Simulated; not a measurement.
**Run report: GaAs, single-point calculation**

- system: GaAs (slab, 4 atoms in the cell)
- method: DFT PBE+D3(BJ), scalar-relativistic, plane waves, PAW, PAW set soft_1, no spin polarisation

Figures and captions count atoms from 1; the log counts them from 0 in places.

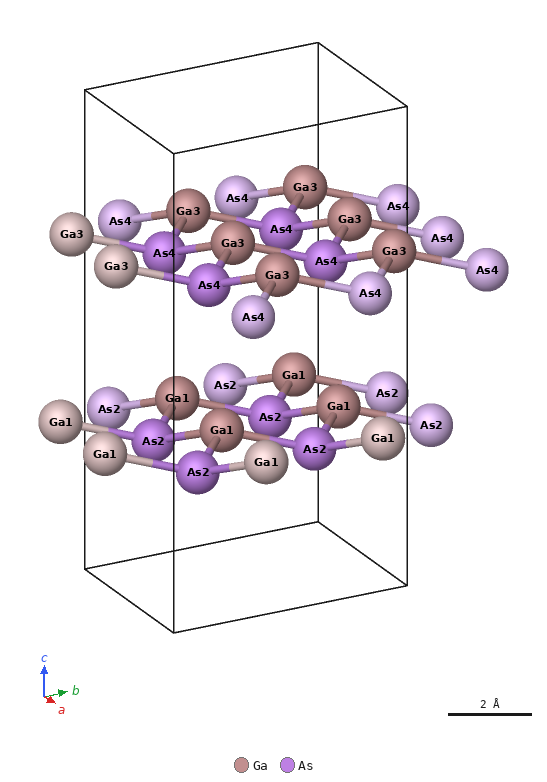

Figure 1. The structure (ball-and-stick view of the 2 × 2 repeat of the cell, with the vacuum cut short, seen slightly off an axis; neighbours outside the cell are drawn fainter; atoms are numbered from 1 in the order of the input). Near neighbours in the crystal (not all of them lie inside the picture): Ga has 3 As at 2.40 Å; As has 3 Ga at 2.40 Å.

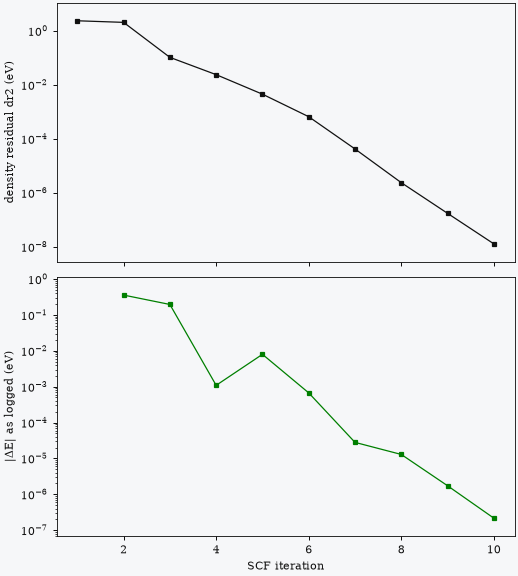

Figure 2. Convergence of the self-consistent field: density residual dr2 and size of the energy change against the SCF iteration. The residual falls at every step.

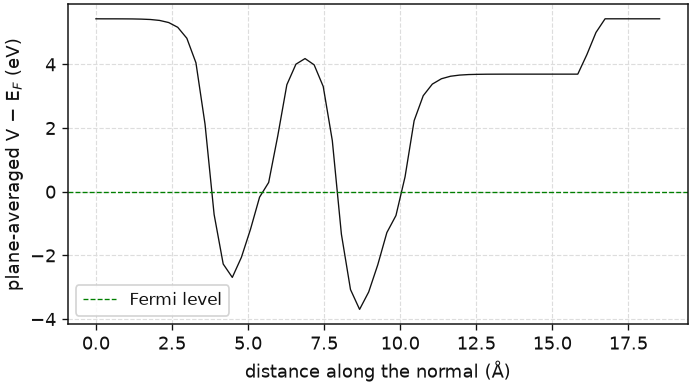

Figure 3. Plane average of the electrostatic potential energy of an electron across the cell, from the Fermi level. The vacuum level lies 3.69 eV above the Fermi level on the upper side and 5.43 eV on the lower.

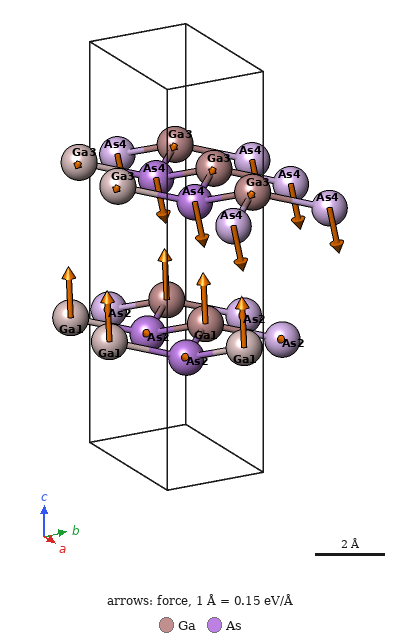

Figure 4. Forces on the atoms as orange arrows (ball-and-stick view of the 2 × 1 repeat of the cell, with the vacuum cut short, seen slightly off an axis; neighbours outside the cell are drawn fainter; atoms are numbered from 1 in the order of the input). The largest act on Ga1 (0.23 eV/Å); As4 (0.22 eV/Å). The geometry is not a stationary point of this energy.

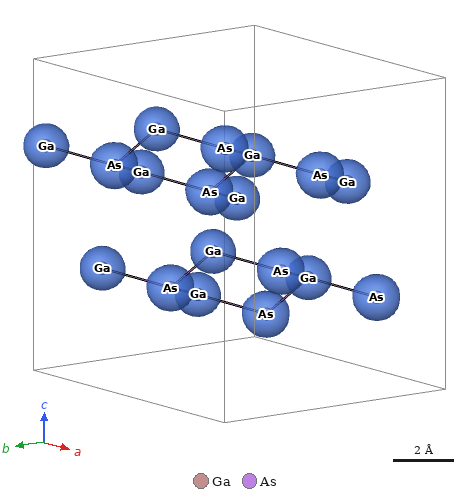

Figure 5. Isosurface of the valence charge density (pseudo) at 0.8 e/Å³ (blue), seen at an oblique angle. Sticks mark near contacts. At this value the density breaks into separate islands; it holds about 70 % of the electrons treated as valence (semicore included). It is pinched off along the Ga–As (2.40 Å) contacts. On the grid the lowest density along these lines, outside the cores, is 0.51 e/Å³ (Ga–As, 2.40 Å). The fields are those of the smooth PAW valence density.

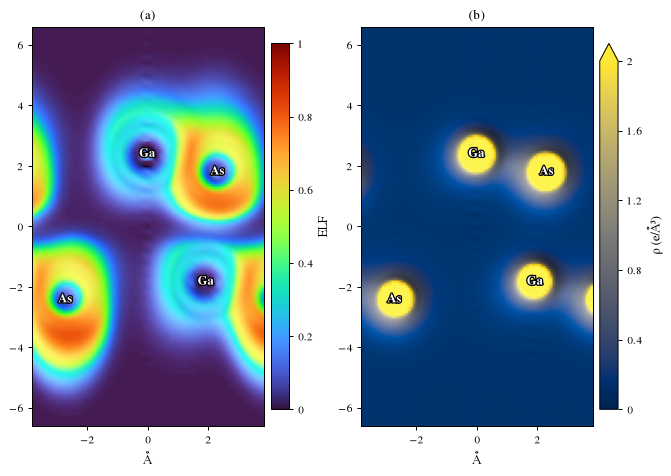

Figure 6. (a) ELF; (b) valence pseudo-density on the (110) plane of the calculation cell, a cut from vacuum to vacuum. Atoms in the plane: Ga and As. Ga–As (2.40 Å): the density is about 0.53 e/Å³ at the midpoint; the ELF is about 0.70 at the midpoint. The density dies away to nearly zero in the vacuum.

These pictures come from the run below.

### Input
```yaml
crystal:
  lattice:
    - [4.0241507464, 0.0, 0.0]
    - [-2.0120753732, 3.4850167751, 0.0]
    - [0.0, 0.0, 18.675206461]
  atoms:
    - { symbol: Ga, position: [0.3333333333, 0.6666666667, 0.2724255414] }
    - { symbol: As, position: [0.6666666667, 0.3333333333, 0.2409611915] }
    - { symbol: Ga, position: [0.0, 1.8888888889, 0.4988007217] }
    - { symbol: As, position: [0.3333333333, 1.5555555556, 0.4673363718] }
basis:
  ecutwfc: 420
kpoints:
  mp_grid: { grid: [9, 9, 1] }
hamiltonian:
  xc: pbe
  pseudopotentials: { kind: paw, paw: { folder: soft_1 } }
  dispersion: d3bj
scf:
  occupations: { method: gaussian, width: 0.05 }
output:
  forces: true
  eigenvalues: true
  write_density: true
  write_potential: true
  elf: true
  volumetric_format: npy
efield:
  axis: 3
  dipole_correction: true
  ramp_width: 0.04
```

Run as:
```bash
dft run input.yaml --threads 1 --pin off --max-ram 3072MiB --backend cpu --events-out ev --progress --plain --runs-dir out
```

### The program's output
```
Engine: dft, aarch64-unknown-linux-gnu
Pseudopotentials: kind: paw
Pseudopotential: Ga, paw, valence charge 13, recommended cutoff 420 eV (normal), [file]
Pseudopotential: As, paw, valence charge 15, recommended cutoff 420 eV (normal), [file]
Functional definition: PBE
  parameter kappa = 0.804
  parameter beta = 0.06672455060314922
  exchange = pbe_x(kappa = kappa, mu = beta*pi^2/3)
  correlation = pbe_c(beta = beta)
Crystal: 4 atoms, lattice volume = 261.905 Å³
Basis set: ecut = 420 eV, 5151 PW (Γ), exchange–correlation on 54×54×250 points (8 copies of the dense FFT grid, shifted against one another)
Bands: 34, of which v1, the nominal top of the filled ones, is band 28 counted from 1 (27 counted from 0)
Symmetry: 1 space group operations
Space group: P1 (ITA 1), of the structure as read, at distance tolerance 6.4e-5 Å
k-points: 41 of 81 (time reversal used)
Non-local potential: Ga, projectors of the file, l = 0: 2, l = 1: 2, l = 2: 3, l = 3: 1
Non-local potential: As, projectors of the file, l = 0: 2, l = 1: 2, l = 2: 3, l = 3: 1
PAW form: soft (Blöchl's): semilocal exchange-correlation on the pseudo side does not see the compensation charge
PAW one-centre angular grid: Ga, 590 points (default); XC on 64 Gauss nodes
PAW one-centre angular grid: As, 590 points (default); XC on 64 Gauss nodes
Initial density: superposition of atomic densities (neutral atoms: chi_scale 0, normalization atom)
Initial wavefunctions: pseudopotential atomic-orbital guess
Functional: x = pbe(κ = 0.804, μ = 0.2195149727645171), c = pbe(β = 0.06672455060314922)
SCF iter   1: F=—  HF=-17279.497797 eV  |F-HF|=—  |Δ(HF+E_count)|=         —  Δρ=2.32e-2  dr2=2.36e0  ethr=3.10e-3  p=0.000 e·Å  D=6.09e-6 V/Å  ΔV_dip=-0.00 eV  dr2_dipole=3.18e-1  V_vac-E_F(+/−)=5.97/5.97 eV  ⟨swp⟩=6.7  Hψ=6333  notcnv=0
efield: sawtooth ramp at fractional position 0.8499 (placed from the atoms, in the widest stretch of the axis that holds none; the zero of the levels goes with the place), width 0.0400; the density the first Hamiltonian is built on has a dipole p = 0.000 e·Å; the dipole correction subtracts the counter field D = 6.09e-6 V/Å, which shifts the + side's vacuum level by -0.00 eV against the − side's; the planar-averaged density in the ramp window peaks in size at 4.9e-6 e/Å³
preconditioner: auto → Resta (q_TF=auto, 2.110 Å⁻¹)  ε∞=2.0  [insulator: Δε(μ)=1.252 eV  Ē_g=13.672 eV  σ=0.050 eV  W_gap=1.00  n_scr=54 (ndim 8)  ℏωp=13.8 eV  f_vac=0.546  D(μ)=0.00/eV (n_scr^D=0)  ε∞_Penn≈2.0  vacuum switching on, ρ_ref=1.4e-2 e/Å³]
SCF iter   2: F=—  HF=-17279.140195 eV  |F-HF|=—  |Δ(HF+E_count)|=   3.58e-1  Δρ=1.28e-2  dr2=2.06e0  ethr=3.10e-3  p=0.265 e·Å  D=1.83e-1 V/Å  ΔV_dip=-3.42 eV  dr2_dipole=1.09e0  V_vac-E_F(+/−)=3.14/6.56 eV  ⟨swp⟩=4.0  Hψ=2813  notcnv=0  defer=71
preconditioner: auto → LDOS  [insulator: Δε(μ)=0.203 eV  Ē_g=13.854 eV  σ=0.050 eV  W_gap=0.87  n_scr=54 (ndim 8)  ℏωp=13.8 eV  f_vac=0.551  D(μ)=1.16/eV (n_scr^D=4)  ε∞_Penn≈2.0  β→1.0]
SCF iter   3: F=—  HF=-17278.943876 eV  |F-HF|=—  |Δ(HF+E_count)|=   1.96e-1  Δρ=5.23e-3  dr2=1.04e-1  ethr=3.10e-3  p=0.096 e·Å  D=6.66e-2 V/Å  ΔV_dip=-1.24 eV  dr2_dipole=2.83e-2  V_vac-E_F(+/−)=4.19/5.44 eV  ⟨swp⟩=2.9  Hψ=2041  notcnv=0  defer=63
SCF iter   4: F=—  HF=-17278.942782 eV  |F-HF|=—  |Δ(HF+E_count)|=   1.09e-3  Δρ=1.98e-3  dr2=2.38e-2  ethr=1.85e-4  p=0.129 e·Å  D=8.89e-2 V/Å  ΔV_dip=-1.66 eV  dr2_dipole=1.87e-3  V_vac-E_F(+/−)=3.77/5.43 eV  ⟨swp⟩=3.5  Hψ=2864  notcnv=0  defer=66
SCF iter   5: F=—  HF=-17278.934801 eV  |F-HF|=—  |Δ(HF+E_count)|=   7.98e-3  Δρ=7.97e-4  dr2=4.50e-3  ethr=4.25e-5  p=0.129 e·Å  D=8.92e-2 V/Å  ΔV_dip=-1.67 eV  dr2_dipole=6.64e-4  V_vac-E_F(+/−)=3.77/5.44 eV  ⟨swp⟩=2.5  Hψ=2360  notcnv=0  defer=66
SCF iter   6: F=—  HF=-17278.934129 eV  |F-HF|=—  |Δ(HF+E_count)|=   6.72e-4  Δρ=2.91e-4  dr2=6.58e-4  ethr=8.04e-6  p=0.135 e·Å  D=9.32e-2 V/Å  ΔV_dip=-1.74 eV  dr2_dipole=1.82e-6  V_vac-E_F(+/−)=3.68/5.42 eV  ⟨swp⟩=3.0  Hψ=2183  notcnv=0  defer=65
SCF iter   7: F=—  HF=-17278.934101 eV  |F-HF|=—  |Δ(HF+E_count)|=   2.80e-5  Δρ=1.04e-4  dr2=4.20e-5  ethr=1.17e-6  p=0.134 e·Å  D=9.28e-2 V/Å  ΔV_dip=-1.73 eV  dr2_dipole=4.96e-6  V_vac-E_F(+/−)=3.69/5.43 eV  ⟨swp⟩=2.0  Hψ=1523  notcnv=0  defer=65
SCF iter   8: F=—  HF=-17278.934088 eV  |F-HF|=—  |Δ(HF+E_count)|=   1.29e-5  Δρ=2.92e-5  dr2=2.37e-6  ethr=7.49e-8  p=0.135 e·Å  D=9.30e-2 V/Å  ΔV_dip=-1.74 eV  dr2_dipole=1.90e-7  V_vac-E_F(+/−)=3.69/5.43 eV  ⟨swp⟩=2.0  Hψ=2126  notcnv=0  defer=65
SCF iter   9: F=—  HF=-17278.934090 eV  |F-HF|=—  |Δ(HF+E_count)|=   1.73e-6  Δρ=8.97e-6  dr2=1.73e-7  ethr=4.24e-9  p=0.135 e·Å  D=9.31e-2 V/Å  ΔV_dip=-1.74 eV  dr2_dipole=8.29e-9  V_vac-E_F(+/−)=3.69/5.43 eV  ⟨swp⟩=2.0  Hψ=2067  notcnv=0  defer=65
SCF iter  10: F=-17278.934090 eV  HF=-17278.934090 eV  |F-HF|=2.07e-9  |Δ(HF+E_count)|=   2.16e-7  Δρ=2.09e-6  dr2=1.28e-8  ethr=1.79e-10  p=0.135 e·Å  D=9.31e-2 V/Å  ΔV_dip=-1.74 eV  dr2_dipole=1.27e-9  V_vac-E_F(+/−)=3.69/5.43 eV  ⟨swp⟩=17.7  Hψ=11122  notcnv=0
SCF 1 converged in 10 iterations: F = -17278.934090 eV  dr2 = 1.28e-8
  greatest PAW one-centre occupation: 0.999 electrons in one spin orbital (limit 2), on the As atom at site 3 (counted from 0), in its partial waves of l = 2
SCF converged after 10 iterations
Free energy (F): -17278.934090 eV
Harris-Foulkes:  -17278.934090 eV  (|F-HF|=2.07e-9)
Internal energy: -17278.934090 eV  (E = F + TS)
E sigma→0 (E₀):  -17278.934090 eV
Fermi energy:    -0.231605 eV
Dipole field:    D = 0.093045 V/Å  (p = 0.134672 e·Å, saw-weighted, corrected)
Work function:   Φ+ = 3.6898 eV   Φ− = 5.4275 eV
Levels:          The Fermi level and band energies are counted from a zero that moves with the ramp; work functions are not
--- Per-component energies (eV) ---
  E_band       = -1095.041486
  E_kinetic    = 414.995083
  E_local      = -30873.158907  (includes V_loc(G=0)·N_el)
  E_nonlocal   = -975.713056
  E_hartree    = 15812.341894
  E_xc         = -265.503191
  E_vxc        = -256.425979  (∫ρ·V_xc dr)
  E_paw        = -8004.844559  (= ΣΔE_a)
  E_vpaw       = -1029.543541  (= ΣTr[D̂ρ^β])
  E_aug_tail   = -0.000431  (compensation charges beyond the density's cutoff)
  E_efield     = 0.006265  (sawtooth field / dipole correction)
  E_vefield    = 0.121878  (∫n·V_field dr)
  E_ewald      = 6613.669150
  E_disp       = -0.726339  (pairwise vdW)
  E_smearing   = -0.000000  (= −TS)
  E_closure    = -0.000000  (closes the sum)
  Σ components = -17278.934090   (vs F -17278.934090, Δ=0.00e0)
--- Forces (eV/Å), atoms counted from 1 ---
  atom   1  Ga     0.00444810    -0.01218437     0.23101091
  atom   2  As     0.02115337    -0.02295214     0.00958250
  atom   3  Ga     0.01318857    -0.02007810    -0.02794054
  atom   4  As    -0.03879023     0.05521631    -0.21268740
  max |Σ_I F_I| component: 3.45e-5 eV/Å
--- Band table (eV; the first three rows and the last of 41) ---
  k-point 0: bands = ["-35.8913", "-35.8911", "-35.8634", "-35.8632", "-35.8625", "-34.8860", "-34.8857", "-34.8480", "-34.8476", "-34.8433", "-15.7863", "-15.6874", "-15.6866", "-15.6283", "-15.6264", "-14.8166", "-14.7197", "-14.7195", "-14.6615", "-14.6610", "-12.5051", "-11.5095", "-4.1050", "-2.6890", "-1.4568", "-1.4553", "-0.4721", "-0.4701", "-0.0613", "0.8398", "2.0386", "3.6950", "3.7137", "3.7277"]
  k-point 1: bands = ["-35.8912", "-35.8911", "-35.8634", "-35.8633", "-35.8624", "-34.8860", "-34.8856", "-34.8481", "-34.8476", "-34.8432", "-15.7825", "-15.6904", "-15.6861", "-15.6299", "-15.6235", "-14.8130", "-14.7231", "-14.7184", "-14.6627", "-14.6583", "-12.3892", "-11.3935", "-4.1318", "-3.0103", "-2.3273", "-1.6859", "-1.4907", "-0.7013", "0.8909", "1.7828", "2.2552", "3.5232", "3.8465", "4.1836"]
  k-point 2: bands = ["-35.8913", "-35.8908", "-35.8635", "-35.8634", "-35.8622", "-34.8861", "-34.8852", "-34.8482", "-34.8476", "-34.8430", "-15.7745", "-15.6986", "-15.6840", "-15.6341", "-15.6149", "-14.8058", "-14.7308", "-14.7161", "-14.6666", "-14.6499", "-12.0570", "-11.0608", "-4.9144", "-3.9954", "-2.9734", "-2.1643", "-1.7095", "-1.1807", "1.2766", "2.0090", "2.4890", "3.5337", "4.0391", "4.6749"]
  k-point 40: bands = ["-35.8914", "-35.8903", "-35.8637", "-35.8633", "-35.8618", "-34.8861", "-34.8848", "-34.8482", "-34.8479", "-34.8426", "-15.7666", "-15.7070", "-15.6830", "-15.6389", "-15.6004", "-14.7985", "-14.7382", "-14.7150", "-14.6723", "-14.6351", "-11.2696", "-10.2718", "-6.7788", "-5.8170", "-3.2837", "-2.3530", "-2.1930", "-0.9541", "0.8143", "1.9748", "2.3016", "3.1945", "4.6428", "5.3839"]
```

### Key numbers

- outcome: converged
- electrons treated: 56
- free energy: −17278.9341 eV
- work function, top face: 3.69 eV
- work function, bottom face: 5.43 eV
- Fermi energy: −0.232 eV
- gap on the k-point mesh: 0.35 eV
- work function (upper face): 3.69 eV
- largest force (length of the vector): 0.231 eV/Å
- hardware: 1 thread of Arm Neoverse N1, 24 GiB of memory available, shared host
- wall time: 76 s
- peak memory: 0.56 GiB
